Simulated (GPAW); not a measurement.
## Atomisation calculation, with input and output: GeH4O2

The run: atomisation calculation of GeH4O2 (Ge(OH)2H2), SMILES [H][Ge]([H])([OH])[OH]. Method and program: RPBE/plane waves, RKS, scalar-relativistic datasets (GPAW 26.7.0).

The geometry comes from this level: GFN2-xTB.

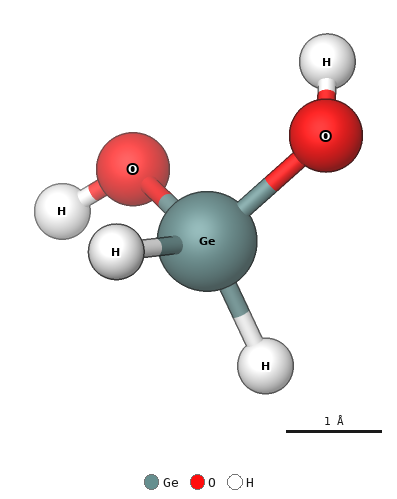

*The structure as given in the input (ball-and-stick view, seen at a tilt). Sticks mark near contacts.*

Bond lengths as drawn: Ge–H 1.50 Å, Ge–O 1.72 to 1.75 Å and H–O 0.95 to 0.96 Å.

### Input (molecule_atomise.py)
```python
import numpy as np
from ase import Atoms
from ase.units import Bohr
from gpaw import GPAW, PW

positions_bohr = np.array(
              [[ -0.540802,   0.084754,  -0.743456],
               [ -0.309065,   0.036944,   2.552018],
               [ -1.819164,   0.239334,   3.512850],
               [  2.540964,  -0.343269,  -1.691475],
               [  3.703051,  -0.546471,  -0.324863],
               [ -1.450875,   2.618896,  -1.646140],
               [ -2.124109,  -2.090207,  -1.658953]])
atoms = Atoms(["Ge", "O", "H", "O", "H", "H", "H"], positions=positions_bohr * Bohr)
atoms.center(vacuum=4.5)

gpaw_calc = GPAW(mode=PW(600), xc="RPBE", maxiter=100, symmetry="off", txt="-")
atoms.calc = gpaw_calc

e = atoms.get_potential_energy()
e_mol = {"RPBE": e}

e_atom = {}
for symbol in sorted(set(atoms.symbols)):
    atom = Atoms(symbol, cell=atoms.cell, pbc=atoms.pbc)
    atom.center()
    atom.calc = GPAW(mode={"name": "pw", "ecut": 600},
                     symmetry="off",
                     xc="RPBE",
                     hund=True,
                     maxiter=150,
                     txt=f'{symbol}_atom.txt')
    e = atom.get_potential_energy()
    e_atom[symbol] = {"RPBE": e}

atomisation = {xc: sum(e_atom[x][xc] for x in atoms.symbols) - e_mol[xc] for xc in e_mol}
for xc, de in atomisation.items():
    print(f'{xc:32} {de:9.3f} eV')
```

Hardware: 1 thread of AMD EPYC (Zen 3), 189 GiB of memory available, shared host.

Run as:
```bash
python3 -u molecule_atomise.py | tee molecule_atomise.out
```

### The program's output
```
__  _  _
 | _ |_)|_||  |
 |__||  | ||/\| - 26.7.0

units:  Angstrom and eV
cores:  1
OpenMP: False

Versions:
  Python: 3.12.14
  ASE:    3.29.0
  Numpy:  2.5.5
  Scipy:  1.18.1
  Libxc:  7.0.0

Input parameters:
  mode=PW(ecut=600.0),
  maxiter=100,
  symmetry=Symmetry(point_group=False, time_reversal=False),
  xc=XC(name='RPBE')

Diagonalizing LCAO Hamiltonian
Converting LCAO to pw mode
        .-----------------------------.
       /|                             |
      / |                             |
     /  |                             |
    /   |                             |
   /    |                             |
  /     |                             |
 *      |                             |
 |      |                             |
 |      |       H                     |
 |      |         O                   |
 |      |        H                    |
 |      |         Ge  OH              |
 |      |      H                      |
 |      .-----------------------------.
 |     /                             /
 |    /                             /
 |   /                             /
 |  /                             /
 | /                             /
 |/                             /
 *-----------------------------*

Atoms  # Å, Bohr magnetons
|   | symbol |        x |        y |        z |    initial magnetic moments |
|---|--------|----------|----------|----------|-----------------------------|
| 0 |     Ge | 5.337850 | 5.650940 | 5.001670 | ( 0.0000,  0.0000,  0.0000) |
| 1 |      O | 5.460480 | 5.625640 | 6.745560 | ( 0.0000,  0.0000,  0.0000) |
| 2 |      H | 4.661370 | 5.732740 | 7.254010 | ( 0.0000,  0.0000,  0.0000) |
| 3 |      O | 6.968650 | 5.424440 | 4.500000 | ( 0.0000,  0.0000,  0.0000) |
| 4 |      H | 7.583600 | 5.316910 | 5.223180 | ( 0.0000,  0.0000,  0.0000) |
| 5 |      H | 4.856260 | 6.991950 | 4.523990 | ( 0.0000,  0.0000,  0.0000) |
| 6 |      H | 4.500000 | 4.500000 | 4.517210 | ( 0.0000,  0.0000,  0.0000) |

Unit cell  # Å
| periodic |         x |         y |         z |   lengths |    angles |
|----------|-----------|-----------|-----------|-----------|-----------|
|       no | 12.083600 |  0.000000 |  0.000000 | 12.083600 | 90.000000 |
|       no |  0.000000 | 11.491950 |  0.000000 | 11.491950 | 90.000000 |
|       no |  0.000000 |  0.000000 | 11.754010 | 11.754010 | 90.000000 |

Number of symmetries: 1
Symmetry operations  # r_c * U_cc + t_c -> r_c
|   | kind |            matrix            |
|---|------|------------------------------|
| 0 |  E   |  1, 0, 0,  0, 1, 0,  0, 0, 1 |

BZ-sampling:
  Number of BZ points: 1
  Number of IBZ points: 1

  Monkhorst-Pack size: [1, 1, 1]
  Monkhorst-Pack shift: [0, 0, 0]

K-points  # in reciprocal-cell coordinates
|   |                                coordinates |     weight |
|---|--------------------------------------------|------------|
| 0 | (  0.00000000,   0.00000000,   0.00000000) | 1.00000000 |

Plane wave coefficients: 27246
Cutoff: 600.0 eV

Spin-components: 1 (collinear spins)
Bands:           16
Projectors:      27
Spin-degeneracy: 2
Datatype:        float64

  Storage: CPU
  Wave functions: 6_974_976 bytes (6_974_976 per core)
  Projectors: 12_642_144 bytes (12_642_144 per core)

Parallelization:
  kpt:    1
  domain: 1
  band:   1

Density:
  Valence electrons: 20.0
  Components: 1
  Grid points: [70 70 70]
  Charge: 0.0  # |e|

Potential:
  Grid points: [70 70 70]

species:
  Ge:
    name:    Germanium
    Z:       32.0
    valence: 4
    core:    28
    charge:  0.0  # [|e|]
    file:    Ge.RPBE.gz
    compensation charges:
      type: gauss
      rc: 0.32  # [Å]
      lmax: 2
    cutoffs:
      filter: 1.77  # [Å]
      core: 3.42  # [Å]
    projectors
    | kind |    occ | energy [eV] | rcut [Å] |
    |------|--------|-------------|----------|
    |   4s |  2.000 |     -11.662 |    1.005 |
    |   4p |  2.000 |      -3.859 |    1.005 |
    |    s |        |      15.549 |    1.005 |
    |    p |        |      23.352 |    1.005 |
    |    d |        |       0.000 |    1.005 |

    Using partial waves for Ge as LCAO basis

  O:
    name:    Oxygen
    Z:       8.0
    valence: 6
    core:    2
    charge:  0.0  # [|e|]
    file:    O.RPBE.gz
    compensation charges:
      type: gauss
      rc: 0.21  # [Å]
      lmax: 2
    cutoffs:
      filter: 1.17  # [Å]
      core: 0.83  # [Å]
    projectors
    | kind |    occ | energy [eV] | rcut [Å] |
    |------|--------|-------------|----------|
    |   2s |  2.000 |     -24.041 |    0.688 |
    |   2p |  4.000 |      -8.984 |    0.598 |
    |    s |        |       3.170 |    0.688 |
    |    p |        |      18.228 |    0.598 |
    |    d |        |       0.000 |    0.619 |

    Using partial waves for O as LCAO basis

  H:
    name:    Hydrogen
    Z:       1.0
    valence: 1
    core:    0
    charge:  0.0  # [|e|]
    file:    H.RPBE.gz
    compensation charges:
      type: gauss
      rc: 0.15  # [Å]
      lmax: 2
    cutoffs:
      filter: 0.85  # [Å]
      core: 0.53  # [Å]
    projectors
    | kind |    occ | energy [eV] | rcut [Å] |
    |------|--------|-------------|----------|
    |   1s |  1.000 |      -6.572 |    0.476 |
    |    s |        |      20.639 |    0.476 |
    |    p |        |       0.000 |    0.476 |

    Using partial waves for H as LCAO basis

Reference energy: -61240.343470  # eV

eigensolver:
  PPCG
  Converge bands: occupied
  niter=2

density mixing:
  MSR1-Mixer
  Pratt-step length: 0.05
  Maximum mixing coefficient: 0.75
  Old densities: 10
  SVD Regularization: 0.005
  Good broyden scale: 1.0
  Trust region scale: 1.0
  Backstep threshold: 4.0
  History deletion threshold: 6.0
  Fourier metric: weight=20.0, sigma=0.015

occupation numbers:
  # Zero width

poisson solver:
  ecut: 4800.0  # eV

xc functional:
  name: RPBE with 2 nearest neighbor stencil

Initialization done in: 10.332 s

convergence criteria:
- Maximum [total energy] change in last 3 cyles: 0.0005 eV / valence electron
- Maximum integral of absolute [dens]ity change: 0.0001 electrons / valence electron
- Maximum integral of absolute [eigenst]ate change: 4e-08 eV^2 / valence electron
maximum number of iterations: 100

SCF iterations
|iter     |     time |      energy | eigst |  dens |
|---------|----------|-------------|-------|-------|
|iter:   1| 00:00:12 |  -35.424861 | +0.24 |       |
|iter:   2| 00:00:18 |  -34.501293 | -1.48 | -0.63 |
|iter:   3| 00:00:23 |  -31.516037 | -0.49 | -0.67 |
|iter:   4| 00:00:28 |  -31.449820 | -1.65 | -1.20 |
|iter:   5| 00:00:34 |  -31.439810 | -2.36 | -1.55 |
|iter:   6| 00:00:40 |  -31.440473 | -3.65 | -2.23 |
|iter:   7| 00:00:46 |  -31.440551c| -4.66 | -2.79 |
|iter:   8| 00:00:53 |  -31.440559c| -5.61 | -3.30 |
|iter:   9| 00:00:59 |  -31.440559c| -6.53 | -3.78 |
|iter:  10| 00:01:06 |  -31.440559c| -7.67c| -4.49c|

Converged in 10 steps
SCF loop duration: 55.211 s (5.521 s/step)
Energy contributions relative to reference atoms: (reference = -61240.343470)

Energy contributions:
  Kinetic:          58.602978
  Coulomb:         -57.780496
  Zero:              0.380340
  External:          0.000000
  Xc:              -32.643382
  Entropy:           0.000000
  Spinorbit:         0.000000
  ----------------------------
  Free energy:     -31.440559
  Extrapolated:    -31.440559

dipole moment: (-0.317911, 0.038908, 0.181960)  # |e|*Ang

Fermi level: -3.655
Eigenvalues  # (at kpt = [0.000, 0.000, 0.000])
| band index |      eig [eV] | occ [0-2] |
|------------|---------------|-----------|
|          0 |       -24.855 |     2.000 |
|        ... |               |           |
|          2 |       -14.376 |     2.000 |
|          3 |       -12.113 |     2.000 |
|          4 |       -10.624 |     2.000 |
|          5 |        -9.248 |     2.000 |
|          6 |        -8.163 |     2.000 |
|          7 |        -7.953 |     2.000 |
|          8 |        -7.057 |     2.000 |
|          9 |        -6.559 |     2.000 |
|         10 |        -0.751 |     0.000 |
|         11 |        -0.456 |     0.000 |
|         12 |        -0.180 |     0.000 |
|         13 |         0.422 |     0.000 |
|         14 |         0.678 |     0.000 |
|         15 |         0.755 |     0.000 |

Gap: 5.808 eV
Transition (v -> c):
  (s=0, k=0, n=9, [0.00, 0.00, 0.00]) -> (s=0, k=0, n=10, [0.00, 0.00, 0.00])
No difference between direct/indirect transitions
vacuum-level: 0.269  # V
RPBE                                22.096 eV
```

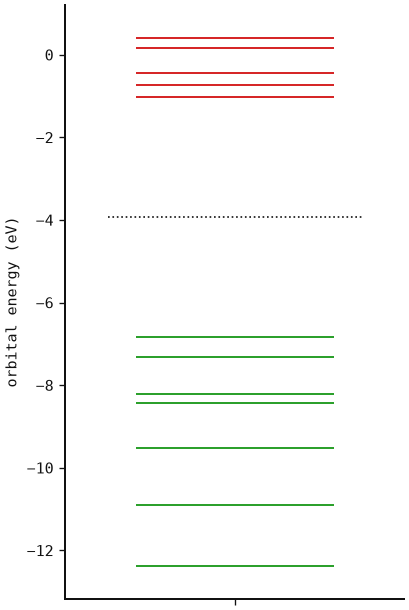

*Orbital energies near the frontier; the dotted line parts filled from empty levels, and levels within 0.02 eV of each other stand side by side.*

Highest filled −6.83 eV, lowest empty −1.02 eV, 5.81 eV apart.

### Results in brief

| quantity | value |
| --- | --- |
| outcome | converged |
| energy relative to the program's reference atoms | −31.4406 eV |
| atomisation energy | 22.096 eV |
| HOMO | −6.83 eV |
| LUMO | −1.02 eV |
| dipole moment | 1.77 D |
| wall time | 4.3 min |
| peak memory | 1.7 GiB |
